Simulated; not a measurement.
# Structure: Cl-GeGe-Cl chair monolayer

Cl-GeGe-Cl chair monolayer; a = 4.057 Å in the plane. The picture shows the structure after relaxing the atoms with LDA.

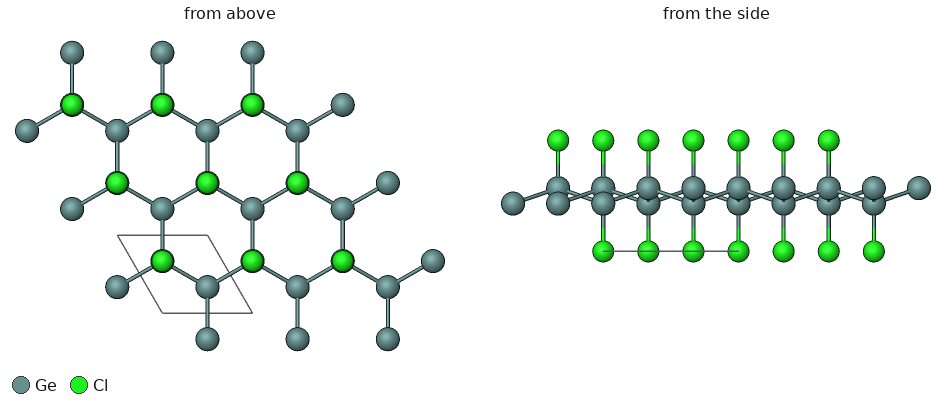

From bottom to top the planes hold Cl, Ge, Ge, Cl, and the layer measures 4.98 Å from the lowest to the highest nuclei. Around each Ge lie three Ge and one Cl, at the corners of a distorted tetrahedron, 2.14–2.44 Å away.

Measured cost: 81 s on 4 threads of Arm Neoverse N1, shared host (relaxation of atoms, LDA, GeCl, 4 atoms, charge +0.028506, k-mesh 18×18×1, cutoff 420 eV).
